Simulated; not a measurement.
Geometry relaxation, with input and output: ThSi2

System: ThSi2 (6 atoms in the cell).
Method: DFT PBE, scalar-relativistic, plane waves, PAW, no spin polarisation.

It belongs to a series of runs on one base structure; here: volume 20.550 Å³/atom.

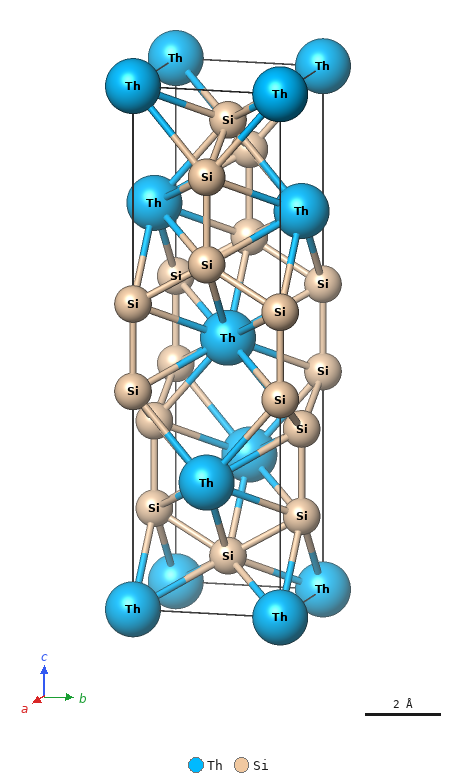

The input geometry (ball-and-stick view of the cell 2 times as large as that of the calculation, set on its symmetry axes, seen slightly off an axis).

Key numbers

```csv
quantity,value
outcome,converged
space group (tolerance 0.01 Å),I4₁/amd (141)
electrons treated,40
free energy,−29014.2098 eV
Fermi energy,13.149 eV
gap on the k-point mesh,none (metallic)
pressure,−0.01 GPa
final volume,123.30 Å³
largest force (length of the vector) at the end,0.009 eV/Å
final cell,"a = 7.774 Å, b = 7.774 Å, c = 7.774 Å, α = 149.14°, β = 149.14°, γ = 44.21°"
hardware,"8 threads of an Arm (aarch64) CPU, shared host"
wall time,3.8 s (CPU time 27 s)
peak memory,0.6 GiB
```

Notes

Spin–orbit coupling is left out, which matters for Th.

Input
```yaml
crystal:
  lattice:
    - [-2.0696814119, 2.0696814119, 7.1962311043]
    - [2.0696814119, -2.0696814119, 7.1962311043]
    - [2.0696814119, 2.0696814119, -7.1962311043]
  atoms:
    - { symbol: Th, position: [0.0, 0.0, 0.0] }
    - { symbol: Th, position: [0.75, 0.25, 0.5] }
    - { symbol: Si, position: [0.4165, 0.4165, 0.0] }
    - { symbol: Si, position: [0.1665, 0.6665, 0.5] }
    - { symbol: Si, position: [0.3335, 0.8335, 0.5] }
    - { symbol: Si, position: [0.5835, 0.5835, 0.0] }
basis:
  ecutwfc: 420
  ecutrho_ratio: 4
kpoints:
  mp_grid: { grid: [6, 6, 6] }
hamiltonian:
  xc: pbe
scf:
  occupations: { method: gaussian, width: 0.05 }
output:
  forces: true
  stress: true
  eigenvalues: true
relax:
  f_tol: 0.01
  max_steps: 40
  cell: { stress_tol: 0.1, fix: [volume] }
```

Launched with:
```bash
dft run input.yaml --threads 8 --pin off --max-ram 12288MiB --backend cpu --events-out ev --progress --plain --runs-dir out
```

Output
```
basis.fft_grid_basis auto: the FFT boxes are laid along the combinations [[1, 0, 1], [0, 1, 1], [0, 0, 1]] of the cell's own vectors, 4.139, 4.139 and 7.769 Å long. The dense box has 30×30×54 points. Along the cell's own vectors, as sized, it would have 54×54×54, 3.24 times as many. Of the 16 symmetry operations that the crystal satisfies within crystal.symmetry.tolerance (time reversal apart; of a slab, those that keep its plane) the dense box along the cell's own vectors carries 16, and the one as laid loses 12 of those. basis.fft_grid_basis: typed keeps the cell's own vectors: state it where this run's energies or levels are differenced outside the engine with another run's, or held beside a run that keeps those vectors.
Engine: dft, aarch64-unknown-linux-gnu
Pseudopotentials: kind: paw
Pseudopotential: Th, paw, valence charge 12, recommended cutoff 420 eV (normal), Th.paw
Pseudopotential: Si, paw, valence charge 4, recommended cutoff 420 eV (normal), Si.paw
Functional definition: PBE
  parameter kappa = 0.804
  parameter beta = 0.06672455060314922
  exchange = pbe_x(kappa = kappa, mu = beta*pi^2/3)
  correlation = pbe_c(beta = beta)
Crystal: 6 atoms, lattice volume = 123.303 Å³
Basis set: ecut = 420 eV, 2397 PW (Γ), FFT grids on a1+a3, a2+a3, a3, exchange–correlation on 60×60×108 points (8 copies of the dense FFT grid, shifted against one another)
Bands: 26, of which v1, the nominal top of the filled ones, is band 20 counted from 1 (19 counted from 0)
Symmetry: 16 space group operations
Space group: I41/amd (ITA 141), of the structure as read, at distance tolerance 5.0e-5 Å
k-points: 30 of 216
Non-local potential: Th, projectors of the file, l = 0: 3, l = 1: 2, l = 2: 2, l = 3: 3
Non-local potential: Si, projectors of the file, l = 0: 2, l = 1: 2, l = 2: 2
PAW form: soft (Blöchl's): semilocal exchange-correlation on the pseudo side does not see the compensation charge
PAW one-centre angular grid: Th, 590 points (default); XC on 64 Gauss nodes
PAW one-centre angular grid: Si, 110 points (default); XC on 64 Gauss nodes
Initial density: superposition of atomic densities (neutral atoms: chi_scale 0, normalization atom), corrected by the library's trained network
Initial wavefunctions: pseudopotential atomic-orbital guess
Functional: x = pbe(κ = 0.804, μ = 0.2195149727645171), c = pbe(β = 0.06672455060314922)
SCF iter   1: F=—  HF=-29014.211416 eV  |F-HF|=—  |Δ(HF+E_count)|=         —  Δρ=2.25e-3  dr2=7.03e-3  ethr=1.77e-3  ⟨swp⟩=6.5  Hψ=4170  notcnv=0
preconditioner: auto → Kerker (q_TF=auto, 2.262 Å⁻¹)  [metal: Δε(μ)=0.023 eV  Ē_g=10.002 eV  σ=0.050 eV  W_gap=0.26  n_scr=24 (ndim 8)  ℏωp=20.1 eV  f_vac=0.000  D(μ)=5.31/eV (n_scr^D=50)]
SCF iter   2: F=—  HF=-29014.210108 eV  |F-HF|=—  |Δ(HF+E_count)|=   1.31e-3  Δρ=1.39e-3  dr2=3.08e-3  ethr=1.76e-5  ⟨swp⟩=2.3  Hψ=1513  notcnv=0
SCF iter   3: F=—  HF=-29014.209665 eV  |F-HF|=—  |Δ(HF+E_count)|=   4.42e-4  Δρ=2.39e-4  dr2=1.17e-4  ethr=7.71e-6  ⟨swp⟩=2.6  Hψ=1213  notcnv=0
SCF iter   4: F=—  HF=-29014.209645 eV  |F-HF|=—  |Δ(HF+E_count)|=   2.03e-5  Δρ=1.14e-4  dr2=1.58e-5  ethr=2.92e-7  ⟨swp⟩=2.6  Hψ=1207  notcnv=0
SCF iter   5: F=—  HF=-29014.209657 eV  |F-HF|=—  |Δ(HF+E_count)|=   1.17e-5  Δρ=1.97e-5  dr2=8.44e-7  ethr=3.95e-8  ⟨swp⟩=2.4  Hψ=1221  notcnv=0
SCF iter   6: F=-29014.209657 eV  HF=-29014.209657 eV  |F-HF|=4.30e-8  |Δ(HF+E_count)|=   4.47e-8  Δρ=4.94e-6  dr2=6.30e-8  ethr=2.50e-10  ⟨swp⟩=10.4  Hψ=3908  notcnv=0
SCF 1 converged in 6 iterations: F = -29014.209657 eV  dr2 = 6.30e-8
  greatest PAW one-centre occupation: 0.978 electrons in one spin orbital (limit 2), on the Th atom at site 1 (counted from 0), in its partial waves of l = 0
relax step   1: F+E_penalty+E_count = -29014.20965675 eV  Δ(F+E_penalty+E_count) = +0.000e0 eV  max|allowed force component| = 2.218e-2 eV/Å  Δτ_max = 0.0000 Å  P = -0.002 GPa  Ω = 123.303 Å³  fix = [volume]  reactions: volume -0.002 GPa  (6 SCF iters, dr2 threshold 1.00e-7 eV, accepted)
Initial density: handed on by an earlier stage of this run
Initial wavefunctions: those handed on with the density
iter 1 solved again at ethr=1.41e-7 eV; its pass at ethr=3.10e-3 eV (dr2=5.65e-5 eV) is discarded
SCF iter   1: F=—  HF=-29014.209797 eV  |F-HF|=—  |Δ(HF+E_count)|=         —  Δρ=1.60e-4  dr2=6.65e-5  ethr=1.41e-7  ⟨swp⟩=3.0  Hψ=5522  notcnv=0
preconditioner: auto → Kerker (q_TF=auto, 2.262 Å⁻¹)  [metal: Δε(μ)=0.017 eV  Ē_g=10.004 eV  σ=0.050 eV  W_gap=0.18  n_scr=24 (ndim 8)  ℏωp=20.1 eV  f_vac=0.000  D(μ)=5.58/eV (n_scr^D=50)]
SCF iter   2: F=—  HF=-29014.209800 eV  |F-HF|=—  |Δ(HF+E_count)|=   2.93e-6  Δρ=9.09e-5  dr2=2.14e-5  ethr=1.41e-7  ⟨swp⟩=1.5  Hψ=905  notcnv=0
SCF iter   3: F=—  HF=-29014.209791 eV  |F-HF|=—  |Δ(HF+E_count)|=   8.71e-6  Δρ=9.47e-6  dr2=1.15e-7  ethr=5.35e-8  ⟨swp⟩=2.0  Hψ=1126  notcnv=0
SCF iter   4: F=-29014.209791 eV  HF=-29014.209791 eV  |F-HF|=1.36e-9  |Δ(HF+E_count)|=   1.39e-8  Δρ=1.55e-6  dr2=3.60e-9  ethr=7.68e-11  ⟨swp⟩=6.9  Hψ=3719  notcnv=0
SCF 2 converged in 4 iterations: F = -29014.209791 eV  dr2 = 3.60e-9
relax step   2: F+E_penalty+E_count = -29014.20979095 eV  Δ(F+E_penalty+E_count) = -1.342e-4 eV  max|allowed force component| = 8.640e-3 eV/Å  Δτ_max = 0.0013 Å  P = -0.006 GPa  Ω = 123.303 Å³  energy of the carried Pulay correction = +1.317e-15 eV  fix = [volume]  reactions: volume -0.006 GPa  (4 SCF iters, dr2 threshold 3.07e-8 eV, accepted)
Initial wavefunctions: pseudopotential atomic-orbital guess (no wavefunctions were taken with the density)
iter 1 solved again at ethr=3.33e-7 eV; its pass at ethr=3.10e-3 eV (dr2=1.33e-4 eV) is discarded
SCF iter   1: F=—  HF=-29014.209772 eV  |F-HF|=—  |Δ(HF+E_count)|=         —  Δρ=1.94e-6  dr2=5.24e-9  ethr=3.33e-7  ⟨swp⟩=3.2  Hψ=6422  notcnv=0
eigensolver tolerance schedule: the retry pair's looser diagonalisation over-reported the residual by 25431.26 of it (diagonalisation noise at an unbounded share of the residual, at the tolerance the schedule requests for it); recorded, not acted on — ethr = c·dr2/N_el stays at c = 1.0e-1
preconditioner: auto → Kerker (q_TF=auto, 2.262 Å⁻¹)  [metal: Δε(μ)=0.016 eV  Ē_g=10.004 eV  σ=0.050 eV  W_gap=0.18  n_scr=24 (ndim 8)  ℏωp=20.1 eV  f_vac=0.000  D(μ)=5.58/eV (n_scr^D=50)]
SCF iter   2: F=—  HF=-29014.209790 eV  |F-HF|=—  |Δ(HF+E_count)|=   1.74e-5  Δρ=1.21e-6  dr2=1.91e-9  ethr=1.31e-11  ⟨swp⟩=3.9  Hψ=1981  notcnv=0
SCF iter   3: F=—  HF=-29014.209790 eV  |F-HF|=—  |Δ(HF+E_count)|=  1.46e-11  Δρ=6.79e-7  dr2=6.49e-10  ethr=4.77e-12  ⟨swp⟩=1.0  Hψ=780  notcnv=0
SCF iter   4: F=-29014.209790 eV  HF=-29014.209790 eV  |F-HF|=7.28e-12  |Δ(HF+E_count)|=  5.09e-11  Δρ=1.21e-7  dr2=2.19e-11  ethr=1.00e-12  ⟨swp⟩=7.6  Hψ=3392  notcnv=0
SCF 3 converged in 4 iterations: F = -29014.209790 eV  dr2 = 2.19e-11
relax step   3: F+E_penalty+E_count = -29014.20978989 eV  Δ(F+E_penalty+E_count) = +1.057e-6 eV  max|allowed force component| = 8.656e-3 eV/Å  Δτ_max = 0.0000 Å  P = -0.006 GPa  Ω = 123.303 Å³  fix = [volume]  reactions: volume -0.006 GPa  stress off target by 5.48e-2 GPa on what of the cell is left free  SCF on the basis re-selected at this cell (its energy is not comparable with the rows above)  (4 SCF iters)
```

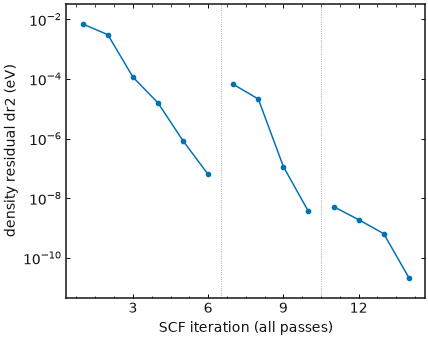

Convergence of the self-consistent field: density residual dr2 against the SCF iteration. The dotted lines part the SCF passes of the relaxation: geometry steps, rejected trials and re-solves on a re-selected basis. The passes take 6, 4 and 4 iterations.

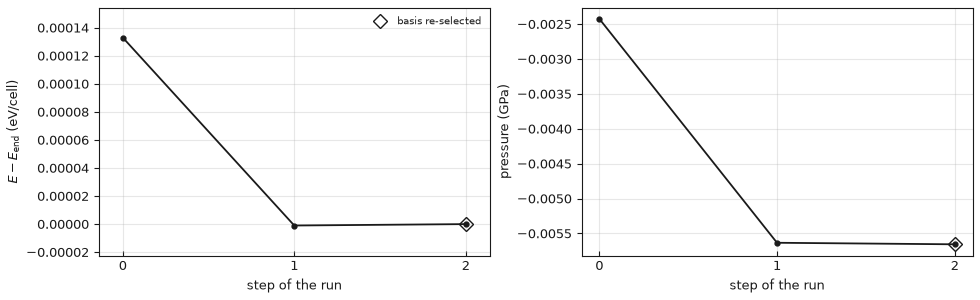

Progress of the relaxation, step by step (the first geometry is step 0 here and step 1 in the log). After 1 geometry step the energy has fallen by 0.1 meV per cell of the calculation. The largest force component goes from 0.022 to 0.0087 eV/Å. Pressure: 0.00 GPa at the start and −0.01 GPa at the end. The atoms keep their places relative to the cell (all moves are under 0.005 Å). The space group stays I4_1/amd (No. 141). A last SCF at the same geometry on a re-selected plane-wave basis shifts the energy by +0.0 meV per cell of the calculation. (Atoms are counted from 1 in the order of the input.)

```
basis re-selected at this cell: Δ(F+E_penalty+E_count) = +1.057e-6 eV, ΔP = -0.000 GPa vs the last step (what re-selecting the basis moved, of the pressure what is left beyond the Pulay correction that the steps carried, after the strain that the cell walked since its last selection, with what the two solves' SCF thresholds leave and, on support functions, any second-order correction that the steps lacked; it is no measure of the basis error at this ecutwfc). This SCF's stress stands 5.48e-2 GPa from its target on what of the cell is left free (relax.cell.stress_tol is 1.00e-1 GPa) and its largest allowed force component is 8.66e-3 eV/Å (relax.f_tol is 1.00e-2 eV/Å): within both
SCF converged after 4 iterations
Free energy (F): -29014.209790 eV
Harris-Foulkes:  -29014.209790 eV  (|F-HF|=7.28e-12)
Internal energy: -29014.202819 eV  (E = F + TS)
E sigma→0 (E₀):  -29014.206304 eV
Entropy (-TS):   -0.006971 eV (-1.162 meV/atom)
Fermi energy:    13.149071 eV
--- Per-component energies (eV) ---
  E_band       = 50.175644
  E_kinetic    = 618.708354
  E_local      = -723.018097  (includes V_loc(G=0)·N_el)
  E_nonlocal   = 421.740361
  E_hartree    = 191.799233
  E_xc         = -1001.848464
  E_vxc        = -546.881560  (∫ρ·V_xc dr)
  E_paw        = -26149.355844  (= ΣΔE_a)
  E_vpaw       = -103.971948  (= ΣTr[D̂ρ^β])
  E_aug_tail   = 0.000025  (compensation charges beyond the density's cutoff)
  E_ewald      = -2372.228387
  E_smearing   = -0.006971  (= −TS)
  E_closure    = 0.000000  (closes the sum)
  Σ components = -29014.209790   (vs F -29014.209790, Δ=0.00e0)
--- Forces (eV/Å), atoms counted from 1 ---
  atom   1  Th    -0.00000000     0.00000000    -0.00000000
  atom   2  Th     0.00000000     0.00000000     0.00000000
  atom   3  Si     0.00000000    -0.00000000     0.00865599
  atom   4  Si     0.00000000     0.00000000     0.00865599
  atom   5  Si    -0.00000000    -0.00000000    -0.00865599
  atom   6  Si    -0.00000000    -0.00000000    -0.00865599
  max |Σ_I F_I| component: 1.21e-17 eV/Å
--- Stress (GPa, compression-positive) ---
       -0.033037       0.000000       0.000000
        0.000000      -0.033037       0.000000
        0.000000       0.000000       0.049111
  P = ⅓ Tr σ = -0.0057 GPa (-0.057 kbar)
--- Band table (eV; the first three rows and the last of 30) ---
  k-point 0: bands = ["-26.3174", "-26.2923", "-4.8636", "-4.2157", "-4.2157", "-4.2005", "-4.2005", "-4.1388", "1.3958", "4.2298", "4.5701", "9.5666", "9.5666", "9.6982", "10.1203", "10.6525", "10.6525", "11.7017", "11.8216", "12.1775", "13.0697", "13.7523", "13.7523", "13.8841", "13.8841", "14.5494"]
  k-point 1: bands = ["-26.3089", "-26.2874", "-4.7638", "-4.3930", "-4.3544", "-4.3402", "-4.3066", "-4.1191", "2.0750", "4.1824", "4.9680", "8.1542", "8.4121", "9.2767", "9.8424", "10.9923", "11.7006", "11.8821", "12.0582", "12.2389", "12.4611", "13.0950", "13.8992", "14.3587", "14.6015", "14.6984"]
  k-point 2: bands = ["-26.2909", "-26.2787", "-4.6197", "-4.6094", "-4.5714", "-4.5221", "-4.4327", "-4.1593", "3.0469", "4.2507", "4.4692", "7.1378", "8.3551", "8.5082", "9.2292", "10.7705", "11.1165", "11.2035", "12.4029", "13.1674", "13.5248", "14.4734", "14.4899", "14.9525", "15.0458", "15.1527"]
  k-point 29: bands = ["-26.3049", "-26.3049", "-4.5296", "-4.5296", "-4.2752", "-4.2752", "-4.1393", "-4.1393", "2.3322", "2.3322", "7.0702", "7.0702", "9.5492", "9.5492", "10.4586", "10.4586", "10.6106", "10.6106", "13.0917", "13.0917", "13.5860", "13.5860", "14.4254", "14.4254", "14.7056", "14.7056"]
--- Relaxed structure (2 steps of the walk, 2 accepted, 1 SCFs on fresh bases) ---
  F+E_penalty+E_count = -29014.20978989 eV   max|allowed force component| = 8.656e-3 eV/Å   (the final SCF, on the basis selected at the relaxed cell)
  cell:  # Å, volume = 123.3026 Å³
    - [-2.0687182848266894, 2.0687182848266894, 7.202933320303526]
    - [2.0687182848266894, -2.0687182848266894, 7.202933320303526]
    - [2.0687182848266894, 2.0687182848266894, -7.202933320303526]
  atoms:
    - { symbol: Th, position: [1.950998427993969e-37, 4.374290503127487e-37, -6.058230187833802e-36] }
    - { symbol: Th, position: [0.7500000000000002, 0.25, 0.5000000000000001] }
    - { symbol: Si, position: [0.41659042207042957, 0.41659042207042957, -1.6963044525934648e-36] }
    - { symbol: Si, position: [0.1665904220704295, 0.6665904220704295, 0.5] }
    - { symbol: Si, position: [0.33340957792957043, 0.8334095779295705, 0.5] }
    - { symbol: Si, position: [0.5834095779295706, 0.5834095779295706, 4.8465841502670416e-36] }
```

Trajectory as extended XYZ (Å, eV, eV/Å), 3 frames, from step=1 to step=3
```
6
Lattice="-2.0697 2.0697 7.1962 2.0697 -2.0697 7.1962 2.0697 2.0697 -7.1962" Properties=species:S:1:pos:R:3:forces:R:3 step=1 energy=-29014.20966 pressure_GPa=-0.00
Th    0.0000    0.0000    0.0000    0.0000   0.0000   0.0000
Th    0.0000    2.0697    3.5981    0.0000   0.0000   0.0000
Si    0.0000    0.0000    5.9945    0.0000   0.0000   0.0222
Si    2.0697    0.0000    2.3963    0.0000   0.0000   0.0222
Si    2.0697    0.0000    4.7999    0.0000   0.0000  -0.0222
Si    0.0000    0.0000    8.3980    0.0000   0.0000  -0.0222
6
Lattice="-2.0687 2.0687 7.2029 2.0687 -2.0687 7.2029 2.0687 2.0687 -7.2029" Properties=species:S:1:pos:R:3:forces:R:3 step=2 energy=-29014.20979 pressure_GPa=-0.01
Th    0.0000    0.0000    0.0000    0.0000   0.0000   0.0000
Th    0.0000    2.0687    3.6015    0.0000   0.0000   0.0000
Si    0.0000    0.0000    6.0013    0.0000   0.0000   0.0086
Si    2.0687    0.0000    2.3999    0.0000   0.0000   0.0086
Si    2.0687    0.0000    4.8031    0.0000   0.0000  -0.0086
Si    0.0000    0.0000    8.4045    0.0000   0.0000  -0.0086
6
Lattice="-2.0687 2.0687 7.2029 2.0687 -2.0687 7.2029 2.0687 2.0687 -7.2029" Properties=species:S:1:pos:R:3:forces:R:3 step=3 energy=-29014.20979 pressure_GPa=-0.01
Th    0.0000    0.0000    0.0000    0.0000   0.0000   0.0000
Th    0.0000    2.0687    3.6015    0.0000   0.0000   0.0000
Si    0.0000    0.0000    6.0013    0.0000   0.0000   0.0087
Si    2.0687    0.0000    2.3999    0.0000   0.0000   0.0087
Si    2.0687    0.0000    4.8031    0.0000   0.0000  -0.0087
Si    0.0000    0.0000    8.4045    0.0000   0.0000  -0.0087
```
